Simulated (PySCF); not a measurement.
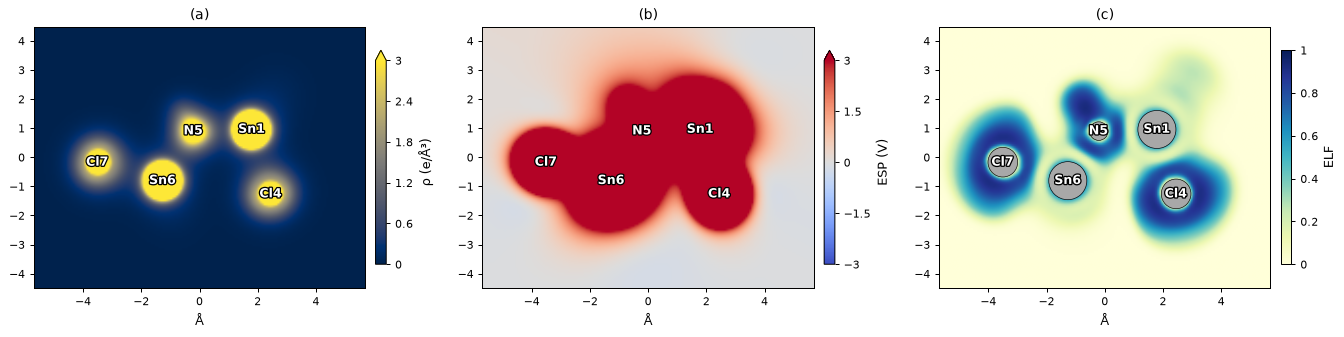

The picture shows: Cl₆HNSn₂. (a) electron density; (b) molecular electrostatic potential; (c) ELF on the plane of atoms N5, Sn6 and Cl7. Grey discs cover the atomic cores in the ELF map.

Geometry: PBE0-D3(BJ)/def2-SVP; core potentials replace the inner electrons of Sn.

These are results of CAM-B3LYP/def2-SVPD, SCF density, gas phase, scalar-relativistic core potentials on the heavy atoms (PySCF 2.14.0), not measurements.

Input

```
{"job": {"kind": "uv", "xc": "CAM-B3LYP", "basis": "def2-SVPD", "ip": true, "nstates": 10}, "charge": 0, "multiplicity": 1}
Sn    -0.971228    -1.279038     0.770413
Cl    -1.081251    -1.710626     3.048522
Cl    -1.318594    -3.254721    -0.385304
Cl    -2.595958     0.236184     0.102299
N      0.762093    -0.406856     0.275051
Sn     0.886492     1.260145    -0.838437
Cl     3.150252     1.631078    -1.190448
Cl    -0.229914     0.896165    -2.832011
Cl    -0.037474     3.133119     0.170084
H      1.560222    -0.582191     0.884231
```

Launched as:

```sh
OMP_NUM_THREADS=1 python probes_run.py task.json out
```

### Read the bonding off the picture.

- The plane passes through Sn, Cl and N nuclei.
- Sn–N (2.00 Å): ρ is about 0.77 e/Å³ halfway; the ELF peaks at about 0.85 in the valence shell of N, 0.6 Å from its nucleus, and drops to about 0.15 between the two atoms.
- Sn–Cl (2.32 Å): the density is about 0.58 e/Å³ at the midpoint; the ELF peaks at about 0.80 in the valence shell of Cl, 0.8 Å from its nucleus, and drops to about 0.15 between the two atoms.
- The ELF also peaks beside Cl4 and Cl7, away from the bonds: lone-pair regions.
- The potential has no marked negative region in this plane.

The TDDFT CAM-B3LYP/def2-SVPD run behind this (10 atoms in its input) took 7.2 min of wall time on one thread of Intel Xeon 6975P-C, with a peak memory of 1.8 GiB. The host was shared with other jobs.
